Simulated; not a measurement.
# Rb_Ga in GaN: formation energy and charge states

Rb on a Ga site (Rb_Ga) in GaN (F4̄3m), in a supercell of 54 atoms. The energies are r²SCAN results of an electronic-structure code. Formation energies are given with chemical potentials of the pure elements. For Ga that is the Ga-rich limit. Other conditions shift all charge states alike, by an amount that depends on the compounds of Rb too. Each straight piece belongs to one charge state, whose charge is the slope; dots mark the transition levels.

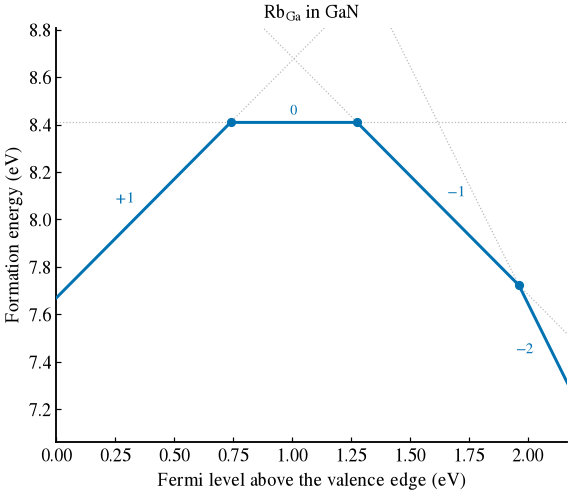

As the Fermi level rises through the gap, the lowest state goes +1 → 0 → −1 → −2. The transition levels are ε(+1/0) = 0.74 eV, ε(0/−1) = 1.28 eV and ε(−1/−2) = 1.96 eV above the valence edge.

Charge states from +1 to −2 were run. The corrections for finite cell size reach 0.51 eV. The gap is 2.17 eV in r²SCAN, as a rule still less than the measured one. Rb is taken from the pure element. If one of its compounds is more stable under these conditions, the defect costs more, by the same amount in every charge state.

Values given without a source come from calculations.

Measured cost of this study's runs, whether or not they are used above, all on 4 threads of Arm Neoverse V1, shared host:

| run | level | formula | atoms | charge | k-mesh | cutoff | runs | wall time |
| --- | --- | --- | --- | --- | --- | --- | --- | --- |
| relaxation of atoms | r2SCAN | RbGa26N27 | 54 | -2 | 2×2×2 | 500 eV | 1 | 6.3 min |
| relaxation of atoms | r2SCAN, spin-polarised | RbGa26N27 | 54 | -1 | 2×2×2 | 500 eV | 1 | 32 min |
| relaxation of atoms | r2SCAN | RbGa26N27 | 54 | 0 | 2×2×2 | 500 eV | 1 | 22 min |
| relaxation of atoms | r2SCAN, spin-polarised | RbGa26N27 | 54 | 0 | 2×2×2 | 500 eV | 1 | 25 min |
| relaxation of atoms | r2SCAN, spin-polarised | RbGa26N27 | 54 | +1 | 2×2×2 | 500 eV | 2 | 16 to 27 min each |
| relaxation of atoms | r2SCAN | GaN | 2 | 0 | 6×6×6 | 500 eV | 1 | 1.6 s |
| SCF, from a saved state | r2SCAN | RbGa26N27 | 54 | -2 | 2×2×2 | 500 eV | 1 | 56 s |
| SCF and fields at the nuclei, from a saved state | r2SCAN, spin-polarised | RbGa26N27 | 54 | -1 | 2×2×2 | 500 eV | 1 | 2.3 min |
| SCF, from a saved state | r2SCAN | RbGa26N27 | 54 | 0 | 2×2×2 | 500 eV | 3 | 81 s to 53 min each |
| SCF and fields at the nuclei, from a saved state | r2SCAN, spin-polarised | RbGa26N27 | 54 | 0 | 2×2×2 | 500 eV | 1 | 2.4 min |
| SCF and fields at the nuclei, from a saved state | r2SCAN, spin-polarised | RbGa26N27 | 54 | +1 | 2×2×2 | 500 eV | 2 | 2 to 2.4 min each |
| SCF and bands | r2SCAN | GaN | 2 | 0 | 6×6×6 | 500 eV | 1 | 1.6 s |
| place-levels (post-processing) | r2SCAN | RbGa26N27 | 54 | 0 | – | – | 1 | 0.52 s |

Each time is that of one step. Some steps read the files of earlier runs, which need not all be listed here.
